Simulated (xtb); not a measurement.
# One shape, several levels: CH4BClOSn (SMILES [Cl][SnH]1[CH2]B[O]1)

We compute a comparison of 3 runs (GFN2-xTB, GFN0-xTB, GFN1-xTB) of CH4BClOSn. 

The calculation is run with xtb 6.7.1.

1 further run of the same task is left out (set aside as unsound or not needed).

**1. The system as given**

CH4BClOSn: 9 atoms, total charge 0, spin state singlet. As SMILES, `[Cl][SnH]1[CH2]B[O]1`. Geometry: relaxed at PBE0-D4/def2-TZVP.

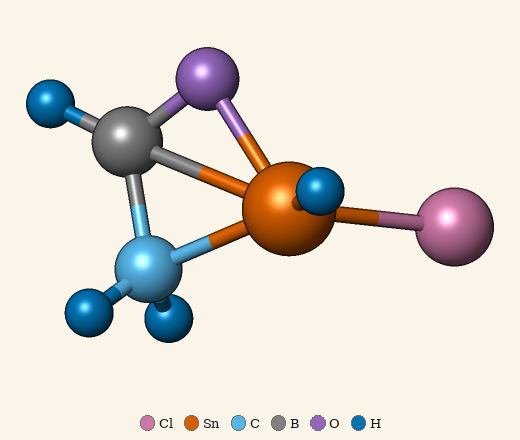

Viewed from a chosen angle; chlorine pink, tin orange, carbon blue, boron grey, oxygen purple, hydrogen blue.

**2. Energy and forces at GFN2-xTB (run 1)**

Contents of mol.coord:

```
$coord
     -2.863313024033      1.731556047995     -4.749448669022  cl
      0.273065425008      1.665415633633     -1.680911387855  sn
      0.894974292623     -1.851931602133      0.185004187601  c
     -0.630412635175     -0.496997970777      2.431888549781  b
     -1.382523632776      1.855333109158      1.789759612633  o
      2.158823124772      4.199916311981     -2.273718473150  h
     -0.065762469137     -3.426829354396     -0.738127024279  h
      2.857832818272     -2.375763683880      0.533280712369  h
     -1.075632110137     -1.388570756375      4.469769202577  h
$end
```

On the command line:

```bash
$ xtb --json --gfn 2 --grad -P 1 -- mol.coord | tee mol.out
```

The log of the run:

```text
* xtb version 6.7.1
[...]
          :  # basis functions                  36          :
[...]
          :  # electrons                        28          :
[...]
          :  Hamiltonian                  GFN2-xTB          :
[...]
          :  net charge                          0          :
          :  unpaired electrons                  0          :
[...]
   *** convergence criteria satisfied after 18 iterations ***
[...]
         ::                     SUMMARY                     ::
         :::::::::::::::::::::::::::::::::::::::::::::::::::::
         :: total energy             -16.162188944352 Eh    ::
         :: gradient norm              0.051094242568 Eh/a0 ::
         :: HOMO-LUMO gap              3.460669583119 eV    ::
         ::.................................................::
         :: SCC energy               -16.239724143312 Eh    ::
         :: -> isotropic ES            0.048755892289 Eh    ::
         :: -> anisotropic ES         -0.000366403967 Eh    ::
         :: -> anisotropic XC          0.001729830732 Eh    ::
         :: -> dispersion             -0.006072018974 Eh    ::
         :: repulsion energy           0.077535198960 Eh    ::
         :: add. restraining           0.000000000000 Eh    ::
         :: total charge              -0.000000000000 e     ::
         :::::::::::::::::::::::::::::::::::::::::::::::::::::
[...]
        14        2.0000           -0.4113289             -11.1928 (HOMO)
        15                         -0.2841516              -7.7322 (LUMO)
[...]
          | TOTAL ENERGY              -16.162188944352 Eh   |
          | GRADIENT NORM               0.051094242568 Eh/α |
          | HOMO-LUMO GAP               3.460669583119 eV   |
           -------------------------------------------------
[...]
```

Standard error:

```text
normal termination of xtb
```

Wall time 0.026 s (1 thread of Arm Neoverse V1, shared host).

**3. Energy and gradient at GFN0-xTB (run 2)**

Contents of mol.xyz:

```xyz
9

Cl    -1.515200     0.916300    -2.513300
Sn     0.144500     0.881300    -0.889500
C      0.473600    -0.980000     0.097900
B     -0.333600    -0.263000     1.286900
O     -0.731600     0.981800     0.947100
H      1.142400     2.222500    -1.203200
H     -0.034800    -1.813400    -0.390600
H      1.512300    -1.257200     0.282200
H     -0.569200    -0.734800     2.365300
```

On the command line:

```bash
$ xtb -c 0 -u 0 --grad --gfn 0 --parallel 1 -- mol.xyz | tee xtb.out
```

The log of the run:

```text
* xtb version 6.7.1
[...]
          :  # basis functions                  40          :
[...]
          :  # electrons                        28          :
[...]
 Zeroth order Hamiltonian       ...        0 min,  0.000 sec ( 15.602%)
[...]
         ::                     SUMMARY                     ::
         :::::::::::::::::::::::::::::::::::::::::::::::::::::
         :: total energy             -15.581561442157 Eh    ::
         :: gradient norm              0.038937506064 Eh/a0 ::
         :: HOMO-LUMO gap              4.554174725232 eV    ::
         ::.................................................::
         :: H0 energy                -15.596287775151 Eh    ::
         :: repulsion energy           0.095808043552 Eh    ::
         :: electrostat energy        -0.058183862908 Eh    ::
         :: -> Gsolv                   0.000000000000 Eh    ::
         ::    -> Gsasa                0.000000000000 Eh    ::
         ::    -> Gshift               0.000000000000 Eh    ::
         :: dispersion energy         -0.002450893960 Eh    ::
         :: short-range corr.         -0.020446953690 Eh    ::
         :: add. restraining           0.000000000000 Eh    ::
         :: total charge              -0.000000000000 e     ::
         :::::::::::::::::::::::::::::::::::::::::::::::::::::
[...]
        14        2.0000           -0.4230339             -11.5113 (HOMO)
        15                         -0.2556710              -6.9572 (LUMO)
[...]
          | TOTAL ENERGY              -15.581561442157 Eh   |
          | GRADIENT NORM               0.038937506064 Eh/α |
          | HOMO-LUMO GAP               4.554174725232 eV   |
           -------------------------------------------------
[...]
```

Standard error:

```text
normal termination of xtb
```

It took 0.022 s on 1 thread of Arm Neoverse V1, shared host.

**4. Energy and gradient at GFN1-xTB (run 3)**

mol.coord is that of step 2.

On the command line:

```bash
$ xtb -u 0 --json --grad --gfn 1 -P 1 -- mol.coord > mol.out 2> xtb.err
```

The log of the run:

```text
* xtb version 6.7.1
[...]
          :  # basis functions                  40          :
[...]
          :  # electrons                        28          :
[...]
          :  Hamiltonian                  GFN1-xTB          :
[...]
          :  net charge                          0          :
          :  unpaired electrons                  0          :
[...]
   *** convergence criteria satisfied after 11 iterations ***
[...]
         ::                     SUMMARY                     ::
         :::::::::::::::::::::::::::::::::::::::::::::::::::::
         :: total energy             -17.150885397047 Eh    ::
         :: gradient norm              0.036559224993 Eh/a0 ::
         :: HOMO-LUMO gap              3.893932840830 eV    ::
         ::.................................................::
         :: SCC energy               -17.241291743403 Eh    ::
         :: -> electrostatic           0.050753582326 Eh    ::
         :: repulsion energy           0.093663578528 Eh    ::
         :: dispersion energy         -0.003257232172 Eh    ::
         :: halogen bond corr.         0.000000000000 Eh    ::
         :: add. restraining           0.000000000000 Eh    ::
         :: total charge              -0.000000000000 e     ::
         :::::::::::::::::::::::::::::::::::::::::::::::::::::
[...]
        14        2.0000           -0.4322060             -11.7609 (HOMO)
        15                         -0.2891066              -7.8670 (LUMO)
[...]
          | TOTAL ENERGY              -17.150885397047 Eh   |
          | GRADIENT NORM               0.036559224993 Eh/α |
          | HOMO-LUMO GAP               3.893932840830 eV   |
           -------------------------------------------------
[...]
```

Standard error:

```text
normal termination of xtb
```

Wall time 0.026 s (1 thread of Arm Neoverse V1, shared host).

**5. Overview of the runs**

| run | level | energy (Eh) | dipole moment (D) | HOMO energy (eV) | LUMO energy (eV) | wall time |
| --- | --- | --- | --- | --- | --- | --- |
| 1 | GFN2-xTB | -16.162189 | 3.96 | -11.19 | -7.73 | 0.026 s |
| 2 | GFN0-xTB | -15.581561 | 3.20 | -11.51 | -6.96 | 0.022 s |
| 3 | GFN1-xTB | -17.150885 | 4.82 | -11.76 | -7.87 | 0.026 s |

**6. Results**

| quantity | value |
| --- | --- |
| run 3: total energy | -17.15089 Eh |
| run 3: dipole moment | 4.82 D |
| run 3: HOMO energy | -11.76 eV |
| run 3: LUMO energy | -7.87 eV |
| run 3: HOMO–LUMO gap | 3.89 eV |
| run 3: dispersion energy | -8.55 kJ/mol |
| run 3: largest force on an atom | 1.356 eV/Å |

What this shows: The dipole moment (its size) runs from 3.20 D (GFN0-xTB) to 4.82 D (GFN1-xTB). The HOMO–LUMO gap runs from 3.46 eV (GFN2-xTB) to 4.55 eV (GFN0-xTB). Force-field and semi-empirical energies have zeros of their own, so their totals don't compare. All runs together took 0.074 s, the longest 0.026 s.
